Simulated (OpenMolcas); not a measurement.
Excited-state calculation, with input and output: COS (part 1 of 2)

- system: COS
- method: CASSCF/ANO-XS-VDZP (OpenMolcas 26.06)

The geometry comes from this level: GFN2-xTB.

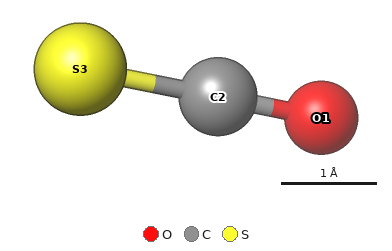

*The structure (ball-and-stick view, seen at a tilt; atoms are numbered from 1 in the order of the input).*

Bond lengths as drawn: C–O 1.15 Å and C–S 1.54 Å.

### Input
```
&GATEWAY
 Coord
 3
 angstrom
 O        0.917690       0.682680       0.579560
 C        0.092740       0.066300       0.058350
 S       -1.010430      -0.748980      -0.637910
 Basis=ANO-XS-VDZP
 Group=NoSym

&SEWARD

&RASSCF
 FileOrb=$CurrDir/step2.RasOrb
 Spin=1
 Nactel=6 0 0
 Inactive=12
 Ras2=6
 CIRoot=5 5 1
 OrbListing=Nothing

&RASSI
 NrOfJobIphs=1 all
```

Launched with:
```bash
export MOLCAS_MEM=1860
pymolcas step3.input > step3.log
```

### The program's output
```
--- Start Module: gateway ---

                                              &GATEWAY

                       available to each process: 1.9 GB of memory, 1 thread

++    Symmetry information:
      ---------------------

                    Character Table for C1

                             E
                    a        1  x, y, xy, Rz, z, xz, Ry, yz, Rx, I
--

++    Basis set information:
      ----------------------

      Basis set label: O.ANO-XS...3S2P1D.

      Electronic valence basis set:
      ------------------
      Associated Effective Charge   8.000000 au
      Associated Actual Charge      8.000000 au
      Nuclear Model: Finite nucleus - Gaussian distribution
        Gaussian exponent, Xi/bohr**(-2):  5.86314E+08

      Shell  nPrim  nBasis  Cartesian Spherical Contaminant
         s       8       3        X
         p       4       2        X
         d       1       1                 X

      Basis set label: C.ANO-XS...3S2P1D.

      Electronic valence basis set:
      ------------------
      Associated Effective Charge   6.000000 au
      Associated Actual Charge      6.000000 au
      Nuclear Model: Finite nucleus - Gaussian distribution
        Gaussian exponent, Xi/bohr**(-2):  6.80775E+08

      Shell  nPrim  nBasis  Cartesian Spherical Contaminant
         s       8       3        X
         p       4       2        X
         d       1       1                 X

      Basis set label: S.ANO-XS...4S3P1D.

      Electronic valence basis set:
      ------------------
      Associated Effective Charge  16.000000 au
      Associated Actual Charge     16.000000 au
      Nuclear Model: Finite nucleus - Gaussian distribution
        Gaussian exponent, Xi/bohr**(-2):  4.04080E+08

      Shell  nPrim  nBasis  Cartesian Spherical Contaminant
         s      11       4        X
         p       7       3        X
         d       1       1                 X
--

++    Molecular structure info:
      -------------------------

                    ************************************************
                    **** Cartesian Coordinates / bohr, angstrom ****
                    ************************************************

     Center  Label                x              y              z                     x              y              z
        1      O1               1.734183       1.290078       1.095210              0.917690       0.682680       0.579560
        2      C2               0.175253       0.125289       0.110266              0.092740       0.066300       0.058350
        3      S3              -1.909436      -1.415367      -1.205475             -1.010430      -0.748980      -0.637910

                    ***************************************
                    *    InterNuclear Distances / bohr    *
                    ***************************************

               1 O1            2 C2            3 S3
    1 O1       0.000000
    2 C2       2.181080        0.000000
    3 S3       5.088078        2.907013        0.000000

                    *******************************************
                    *    InterNuclear Distances / angstrom    *
                    *******************************************

               1 O1            2 C2            3 S3
    1 O1       0.000000
    2 C2       1.154178        0.000000
    3 S3       2.692495        1.538325        0.000000

                    **************************************
                    *    Valence Bond Angles / degree    *
                    **************************************
                          Atom centers                 Phi
                      1 O1       2 C2       3 S3       179.72
--

            Nuclear Potential Energy             80.18787960 au

--- Stop Module: gateway /rc=_RC_ALL_IS_WELL_ ---

--- Start Module: seward ---

                                              &SEWARD

                       available to each process: 1.9 GB of memory, 1 thread

               SEWARD will generate:
                  Multipole Moment integrals up to order  2
                  Kinetic Energy integrals
                  Nuclear Attraction integrals (finite nuclei - Gaussian type)
                  One-Electron Hamiltonian integrals
                  Velocity integrals
                  Orbital angular momentum around ( -0.5204  -0.3854  -0.3285 )
                  Velocity quadrupole around ( -0.5204  -0.3854  -0.3285 )
                  Two-Electron Repulsion integrals

                   Integrals are discarded if absolute value <: 1.00E-14
                   Integral cutoff threshold is set to       <: 1.00E-16

            Nuclear Potential Energy             80.18787960 au

      Basis set specifications :
      Symmetry species         a
      Basis functions           46

--- Stop Module: seward /rc=_RC_ALL_IS_WELL_ ---
--- Module seward spent 1 second ---

--- Start Module: rasscf ---

                                              &RASSCF

                       available to each process: 1.9 GB of memory, 1 thread

      Header of the ONEINT file:
      --------------------------

      OrdInt status: non-squared

      Cartesian coordinates in angstrom:
      -----------------------------------------------------
      No.  Label        X            Y            Z
      -----------------------------------------------------
       1   O1         0.91769000   0.68268000   0.57956000
       2   C2         0.09274000   0.06630000   0.05835000
       3   S3        -1.01043000  -0.74898000  -0.63791000
      -----------------------------------------------------
      Nuclear repulsion energy =   80.18787960

++    Wave function specifications:
      -----------------------------

      Number of closed shell electrons          24
      Number of electrons in active shells       6
      Max number of holes in RAS1 space          0
      Max nr of electrons in RAS3 space          0
      Number of inactive orbitals               12
      Number of active orbitals                  6
      Number of secondary orbitals              28
      Spin quantum number                      0.0
      State symmetry                             1
--

++    Orbital specifications:
      -----------------------

      Symmetry species                           1
                                                 a
      Frozen orbitals                            0
      Inactive orbitals                         12
      Active orbitals                            6
      RAS1 orbitals                              0
      RAS2 orbitals                              6
      RAS3 orbitals                              0
      Secondary orbitals                        28
      Deleted orbitals                           0
      Number of basis functions                 46
--

++    CI expansion specifications:
      ----------------------------

      Number of CSFs                           175
      Number of spin combinations              210
      Number of determinants                   400
      Number of root(s) required                 5
      Root chosen for geometry opt.              5
      CI roots used                              1     2     3     4     5
      weights                                0.200 0.200 0.200 0.200 0.200
      highest root included in the CI            5
      max. size of the explicit Hamiltonian    175
--

++    Optimization specifications:
      ----------------------------

      RASSCF algorithm: Conventional
      Maximum number of macro iterations       200
      Maximum number of SX iterations          100
      Threshold for RASSCF energy            1.000E-08
      Threshold for max MO rotation          1.000E-01
      Threshold for max BLB element          1.000E-04
      Level shift parameter                  5.000E-01
      Make Quasi-Newton update
--

      The MO-coefficients are taken from the file:
      step2.RasOrb
      Title: RASSCF average (pseudo-natural) orbitals

      Total molecular charge    0.00

      ************************************************************************************************************************
      *                                            Wave function control section                                             *
      ************************************************************************************************************************

                                         RASSCF iterations: Energy and convergence statistics
                                         ----------------------------------------------------

          iter iter root      energy       change     param      element    value   shift minimum  type update hh:mm:ss
 Nr of preliminary CI iterations:   1
        1   1    3    0  -509.84654029    0.00E+00  -4.58E-06   13  20 1 -2.04E-06   0.14   0.00    SX    NO    0:00:00
        2   1    3    0  -509.84654029   -5.20E-11   2.86E-06   16  22 1  7.10E-07   0.14   0.00    SX    NO    0:00:00
        3   1    2    0  -509.84654029   -8.36E-12   2.18E-06   12  16 1  3.83E-07   0.14   0.00    SX    NO    0:00:00
        4   1    2    0  -509.84654029   -1.53E-12  -1.65E-06   10  18 1 -2.02E-07   0.14   0.00    SX    NO    0:00:00
      Convergence after  4 iterations
        5   1    2    0  -509.84654029   -2.27E-12  -1.65E-06   12  16 1  1.59E-07   0.14   0.00    SX    NO    0:00:00

      ************************************************************************************************************************
                                                      Wave function printout:
                       occupation of active orbitals, and spin coupling of open shells (u,d: Spin up or down)
      ************************************************************************************************************************

      Note: transformation to natural orbitals
      has been made, which may change the order of the CSFs.

      printout of CI-coefficients larger than  0.05 for root  1
      energy=    -510.073844
      conf/sym  111111     Coeff  Weight
             1  222000  -0.93152 0.86772
             2  22ud00  -0.21858 0.04778
             6  2u20d0   0.21859 0.04778
            10  u2200d   0.05221 0.00273
            11  220200   0.06706 0.00450
            18  2udud0  -0.05938 0.00353
            31  202020   0.06707 0.00450
            46  022002   0.05348 0.00286
            47  2uudd0  -0.05464 0.00299
            51  u2ud0d  -0.05563 0.00310
            55  uu20dd   0.05563 0.00309

      printout of CI-coefficients larger than  0.05 for root  2
      energy=    -509.827339
      conf/sym  111111     Coeff  Weight
             3  22u0d0   0.70030 0.49042
             5  2u2d00   0.70133 0.49186

      printout of CI-coefficients larger than  0.05 for root  3
      energy=    -509.823053
      conf/sym  111111     Coeff  Weight
             2  22ud00  -0.70026 0.49036
             6  2u20d0  -0.70020 0.49028
            66  u2020d  -0.05152 0.00265
           109  u0202d   0.05151 0.00265

      printout of CI-coefficients larger than  0.05 for root  4
      energy=    -509.823053
      conf/sym  111111     Coeff  Weight
             3  22u0d0  -0.70074 0.49104
             5  2u2d00   0.69971 0.48960

      printout of CI-coefficients larger than  0.05 for root  5
      energy=    -509.685412
      conf/sym  111111     Coeff  Weight
             1  222000   0.28019 0.07850
             2  22ud00  -0.61835 0.38236
             6  2u20d0   0.61839 0.38241
            10  u2200d  -0.25307 0.06404
            26  u2du0d  -0.05816 0.00338
            39  ud20ud   0.05819 0.00339
            47  2uudd0   0.19739 0.03896
            56  2u02d0  -0.11241 0.01264
            73  20ud20   0.11242 0.01264
            83  ududud   0.06192 0.00383
           156  uuuddd   0.06703 0.00449

      Natural orbitals and occupation numbers for root  1
      sym 1:   1.975018   1.959459   1.959459   0.041386   0.041386   0.023291

      Natural orbitals and occupation numbers for root  2
      sym 1:   1.979485   1.494423   1.495891   0.505993   0.504525   0.019684

      Natural orbitals and occupation numbers for root  3
      sym 1:   1.979624   1.496150   1.496068   0.504474   0.504392   0.019291

      Natural orbitals and occupation numbers for root  4
      sym 1:   1.979624   1.496843   1.495375   0.503700   0.505167   0.019291

      Natural orbitals and occupation numbers for root  5
      sym 1:   1.907764   1.536931   1.536908   0.465527   0.465499   0.087372

      ************************************************************************************************************************
      *                                                    Final results                                                     *
      ************************************************************************************************************************

++    Final optimization conditions:
      ------------------------------

      Average CI energy                            -509.84654029
      RASSCF energy for state  5                   -509.68541209
      Super-CI energy                                -0.00000000
      RASSCF energy change                           -0.00000000
      Max change in MO coefficients              -9.197E-07
      Max non-diagonal density matrix element    -1.651E-06
      Maximum BLB matrix element                  1.586E-07
      (orbital pair  12,  16 in symmetry   1)
      Norm of electronic gradient            1.022E-01
--

      Final state energy(ies):
      ------------------------

::    RASSCF root number  1 Total energy:   -510.07384377
::    RASSCF root number  2 Total energy:   -509.82733938
::    RASSCF root number  3 Total energy:   -509.82305310
::    RASSCF root number  4 Total energy:   -509.82305310
::    RASSCF root number  5 Total energy:   -509.68541209
      Von Neumann Entropy (Root   1) =  0.38215

      Mulliken population analysis for root number:  1
      -----------------------------------------------

++    Molecular charges:
      ------------------

      Mulliken charges per centre
      ---------------------------

                O1      C2      S3
      Total    8.2525  5.7889 15.9586

      N-E     -0.2525  0.2111  0.0414

      Total electronic charge=   30.000000

      Total            charge=   -0.000000
--

      Expectation values of various properties for root number:  1
      -----------------------------------------------------------

++    Molecular properties:
      ---------------------

      Charge (e):
                      =   -0.0000
      Dipole Moment (debye):
      Origin of the operator (angstrom)=   -0.2754   -0.2040   -0.1738
                   X= -1.3466E+00               Y= -1.0074E+00               Z= -8.5087E-01           Total=  1.8847E+00
      Quadrupole Moment (debye*angstrom):
      Origin of the operator (angstrom)=   -0.2754   -0.2040   -0.1738
                  XX= -2.4062E+01              XY= -8.3846E-01              XZ= -7.0200E-01              YY= -2.3585E+01
                  YZ= -5.3029E-01              ZZ= -2.3396E+01
      In traceless form (debye*angstrom)
                  XX= -5.7133E-01              XY= -1.2577E+00              XZ= -1.0530E+00              YY=  1.4380E-01
                  YZ= -7.9544E-01              ZZ=  4.2753E-01
--

      LoProp population analysis for root number:  1
      -----------------------------------------------

++    LoProp analysis:
      ----------------

++    Static properties:
      ------------------

      LoProp Charges per center

                   O1       C2       S3
      Nuclear      8.0000   6.0000  16.0000
      Electronic  -8.4065  -5.6801 -15.9134

      Total       -0.4065   0.3199   0.0866
--

      Natural Bond Order analysis for root number:  1

++    Natural Bond Order analysis
      ---------------------------
      Based on LoProp computed density
      -------------------------------------------------------------------------------------
      Atom A       Atom B       Bond Order
      -------------------------------------------------------------------------------------
      NBO located      0.999 non-bonded electrons on atom O1
      NBO located      0.938 non-bonded electrons on atom O1
      NBO located      0.912 non-bonded electrons on atom O1
      NBO located      0.995 non-bonded electrons on atom C2
      NBO located      0.958 non-bonded electrons on atom S3
      NBO located      1.010 non-bonded electrons on atom S3
      NBO located      0.995 non-bonded electrons on atom S3
      NBO located      1.000 non-bonded electrons on atom S3
      NBO located      0.999 non-bonded electrons on atom S3
      NBO located      0.999 non-bonded electrons on atom S3
      NBO located      0.999 non-bonded electrons on atom S3
      The remaining    5.399 electrons are to be considered as diffuse
--

--

      Von Neumann Entropy (Root   2) =  1.71075
```

Cost: the OpenMolcas run behind this (3 atoms in its input) took 6.6 s (wall time) on one thread of Intel Xeon Platinum 8488C (Sapphire Rapids). The host was shared with other jobs.
